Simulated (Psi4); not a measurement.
**C2H9NSi (SMILES CN(C)[SiH3]): HF/6-31G(d) (spherical functions)**

Aim: the energy change on altering one bond length of C2H9NSi at HF/6-31G* (spherical functions), from 2 runs. Input form: a Python script.

Program for the calculation: Psi4 1.11.

2 further runs of the same task are left out: 2 set aside as unsound or not needed.

## (1) The system as given

C2H9NSi has 13 atoms, charge 0, and is taken as a singlet. As SMILES, `CN(C)[SiH3]`. The coordinates come from a PBE0-D4/def2-TZVP relaxation.

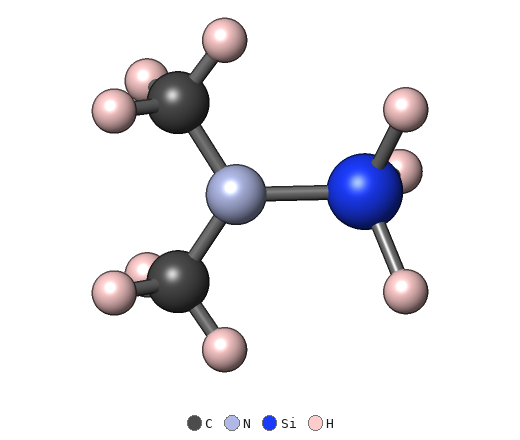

The structure, seen from a chosen angle (carbon dark grey, nitrogen light blue, silicon blue, hydrogen pink).

## (2) Energy and forces at HF/6-31G(d) (spherical functions)

Contents of c2h9nsi.xyz:

```xyz
13
C2H9NSi
C     -0.853400     1.051500    -0.567400
N     -0.064300     0.101400     0.176900
C      1.257300     0.576800     0.503700
Si    -0.404400    -1.580400     0.101900
H     -0.416100     1.292500    -1.548500
H     -0.947500     1.991500    -0.009400
H     -1.860700     0.663700    -0.735400
H      1.197400     1.509100     1.079000
H      1.870100     0.778300    -0.388400
H      1.787100    -0.156700     1.115700
H      0.068700    -2.275300    -1.137100
H     -1.879700    -1.752300     0.167000
H      0.265600    -2.234700     1.256700
```

Contents of job.py:

```python
import psi4

psi4.set_memory('1600 MB')
psi4.set_num_threads(1)
psi4.set_output_file('output.dat', False)

with open('c2h9nsi.xyz') as f:
    atoms = ''.join(f.readlines()[2:])
m = psi4.geometry('0 1\n' + atoms + 'symmetry c1\nno_reorient\nno_com')

psi4.set_options({
    'basis': '6-31G*',
    'puream': True,
    'e_convergence': 1e-09,
    'd_convergence': 1e-08,
    'scf_type': 'pk',
})

E = psi4.gradient('scf')
print('gradient / Eh bohr^-1')
print(E.np.round(6))
```

On the command line:

```sh
$ python job.py
```

output.dat:

```text
[...]
  Running in c1 symmetry.
[...]
  Nuclear repulsion =  180.635291661471058
[...]
  Multiplicity = 1
[...]
  Nalpha       = 21
  Nbeta        = 21
[...]
    Number of basis functions: 78
[...]
   @RHF iter   1:  -424.23692511572847   -6.32562e-01   4.79796e-03 DIIS/ADIIS
[...]
   @RHF iter  11:  -424.33241784970642   -1.93268e-12   2.85336e-09 DIIS
[...]
    Orbital Energies [Eh]
    ---------------------
    Doubly Occupied:
       1A    -68.762365     2A    -15.537698     3A    -11.248041
       4A    -11.248021     5A     -6.122780     6A     -4.228681
       7A     -4.228550     8A     -4.227951     9A     -1.201866
      10A     -0.957203    11A     -0.859083    12A     -0.714868
      13A     -0.625958    14A     -0.612574    15A     -0.609848
      16A     -0.543060    17A     -0.518296    18A     -0.492878
      19A     -0.473515    20A     -0.471719    21A     -0.350136
[...]
  @RHF Final Energy:  -424.33241784970642
   => Energetics <=
    Nuclear Repulsion Energy =            180.6352916614710580
    One-Electron Energy =                -941.8652383576520606
    Two-Electron Energy =                 336.8975288464746427
    Total Energy =                       -424.3324178497064167
[...]
 Multipole Moments:
 ------------------------------------------------------------------------------------
     Multipole            Electronic (a.u.)      Nuclear  (a.u.)        Total (a.u.)
 ------------------------------------------------------------------------------------
 L = 1.  Multiply by 2.5417464519 to convert [e a0] to [Debye]
 Dipole X            :          6.9421785           -6.8094391            0.1327394
 Dipole Y            :         22.6870347          -22.3552711            0.3317636
 Dipole Z            :         -4.0497265            3.9349767           -0.1147498
 Magnitude           :                                                    0.3753057
[...]
  -Total Gradient:
     Atom            X                  Y                   Z
    ------   -----------------  -----------------  -----------------
       1        0.005052735382    -0.007418275885     0.004419991261
       2       -0.000431577921    -0.000104570232     0.000772319517
       3       -0.008655652512    -0.004318465663    -0.002490443950
       4        0.002053476086     0.007673973500    -0.000714714004
       5        0.002456535492     0.001745754779    -0.005858402551
       6       -0.000341421494     0.005673422623     0.003399610639
       7       -0.005494223145    -0.002723792011    -0.000870636956
       8       -0.000501960313     0.005692937544     0.003304536683
       9        0.003862656606     0.001436709619    -0.005176363112
      10        0.002645532878    -0.004550675693     0.003255251985
      11        0.001425442606    -0.002331208032    -0.003837369547
      12       -0.004636648996     0.000425157750     0.000059354030
[...]
```

The script printed:

```text
gradient / Eh bohr^-1
[[ 5.053e-03 -7.418e-03  4.420e-03]
 [-4.320e-04 -1.050e-04  7.720e-04]
 [-8.656e-03 -4.318e-03 -2.490e-03]
 [ 2.053e-03  7.674e-03 -7.150e-04]
 [ 2.457e-03  1.746e-03 -5.858e-03]
 [-3.410e-04  5.673e-03  3.400e-03]
 [-5.494e-03 -2.724e-03 -8.710e-04]
 [-5.020e-04  5.693e-03  3.305e-03]
 [ 3.863e-03  1.437e-03 -5.176e-03]
 [ 2.646e-03 -4.551e-03  3.255e-03]
 [ 1.425e-03 -2.331e-03 -3.837e-03]
 [-4.637e-03  4.250e-04  5.900e-05]
 [ 2.565e-03 -1.201e-03  3.737e-03]]
```

It took 4.8 s on 1 thread of Intel Xeon 6975P-C (Granite Rapids), shared host; peak memory 0.25 GiB.

## (3) The distorted shape: a single-point energy at HF/6-31G(d) (spherical functions)

Contents of job.py:

```python
import psi4

psi4.set_memory('1600 MB')
psi4.set_num_threads(1)
psi4.set_output_file('psi4.out', False)

molecule = psi4.geometry("""
C     -2.19166090     1.79667223    -0.22938252
N     -0.70047801     0.00124344     1.17714064
C      1.79698404     0.89961924     1.79470314
Si    -1.34317387    -3.17689796     1.03541118
H     -1.36528366     2.25209623    -2.08339282
H     -2.36948412     3.57301479     0.82508466
H     -4.09518202     1.06383644    -0.54685650
H      1.68378944     2.66141091     2.88186258
H      3.53397683     1.47077384    -0.73396963
H      2.79816094    -0.48649487     2.95121552
H     -0.44914444    -4.49006864    -1.30595949
H     -4.13108682    -3.50174188     1.15843235
H     -0.07705736    -4.41334576     3.21766691
units bohr
symmetry c1
""")

psi4.set_options({
    'puream': True,
    'e_convergence': 1e-09,
    'd_convergence': 1e-08,
    'scf_type': 'pk',
})

energy_value, wavefunction = psi4.energy("hf/6-31G*", molecule=molecule, return_wfn=True)
print('E =', round(energy_value, 9))
for k, v in sorted(psi4.core.scalar_variables().items()):
    print(f'{k:45s} {v:18.10f}')
```

On the command line:

```sh
$ python job.py
```

psi4.out:

```text
[...]
  Running in c1 symmetry.
[...]
  Nuclear repulsion =  178.837485853257704
[...]
  Multiplicity = 1
[...]
  Nalpha       = 21
  Nbeta        = 21
[...]
    Number of basis functions: 78
[...]
   @RHF iter   1:  -424.15228493417806   -8.22540e-01   4.74334e-03 DIIS/ADIIS
[...]
   @RHF iter  11:  -424.25299401291181   -2.04636e-11   9.39845e-09 DIIS
[...]
    Orbital Energies [Eh]
    ---------------------
    Doubly Occupied:
       1A    -68.770181     2A    -15.557156     3A    -11.304548
       4A    -11.253351     5A     -6.130885     6A     -4.236709
       7A     -4.236686     8A     -4.236015     9A     -1.213070
      10A     -0.955299    11A     -0.853471    12A     -0.722509
      13A     -0.628834    14A     -0.618909    15A     -0.601316
      16A     -0.532489    17A     -0.511582    18A     -0.485675
      19A     -0.479108    20A     -0.452484    21A     -0.341597
[...]
  @RHF Final Energy:  -424.25299401291181
   => Energetics <=
    Nuclear Repulsion Energy =            178.8374858532577036
    One-Electron Energy =                -937.9372149379316852
    Two-Electron Energy =                 334.8467350717621684
    Total Energy =                       -424.2529940129118131
[...]
 Multipole Moments:
 ------------------------------------------------------------------------------------
     Multipole            Electronic (a.u.)      Nuclear  (a.u.)        Total (a.u.)
 ------------------------------------------------------------------------------------
 L = 1.  Multiply by 2.5417464519 to convert [e a0] to [Debye]
 Dipole X            :         -1.3777177            1.1438606           -0.2338571
 Dipole Y            :         -2.3290109            2.5169607            0.1879498
 Dipole Z            :          1.2161047           -1.0450758            0.1710289
 Magnitude           :                                                    0.3453479
[...]
```

Standard output:

```text
E = -424.252994013
CURRENT ENERGY                                   -424.2529940129
CURRENT REFERENCE ENERGY                         -424.2529940129
DD SOLVATION ENERGY                                 0.0000000000
HF KINETIC ENERGY                                 424.0033268942
HF POTENTIAL ENERGY                              -848.2563209071
HF TOTAL ENERGY                                  -424.2529940129
HF VIRIAL RATIO                                     2.0005888329
NUCLEAR REPULSION ENERGY                          178.8374858533
ONE-ELECTRON ENERGY                              -937.9372149379
PCM POLARIZATION ENERGY                             0.0000000000
PE ENERGY                                           0.0000000000
SCF ITERATION ENERGY                             -424.2529940129
SCF ITERATIONS                                     11.0000000000
SCF TOTAL ENERGY                                 -424.2529940129
TWO-ELECTRON ENERGY                               334.8467350718
```

Wall time 2.6 s (1 thread of Intel Xeon 6975P-C (Granite Rapids), shared host); peak memory 0.25 GiB.

## (4) What came out

At HF/6-31G* (spherical functions):

| quantity | value |
| --- | --- |
| first shape: total energy | -424.33242 Eh |
| first shape: dipole moment | 0.95 D |
| first shape: HOMO energy | -9.53 eV |
| first shape: LUMO energy | 4.29 eV |
| first shape: HOMO–LUMO gap | 13.81 eV |
| first shape: largest force on an atom | 0.514 eV/Å |
| distorted shape: total energy | -424.25299 Eh |
| distorted shape: dipole moment | 0.88 D |
| distorted shape: HOMO energy | -9.30 eV |
| distorted shape: LUMO energy | 4.02 eV |
| distorted shape: HOMO–LUMO gap | 13.32 eV |
| energy change with the C3–H9 bond stretched from 1.101 to 1.651 Å | 2.161 eV |

In words: With the C3–H9 bond stretched from 1.101 to 1.651 Å the energy rises by 2.16 eV (209 kJ/mol). The first shape isn't relaxed at this level, so the change isn't measured from a minimum. The largest force (first shape) is 0.51 eV/Å: the shape isn't a stationary point for this species at this level.
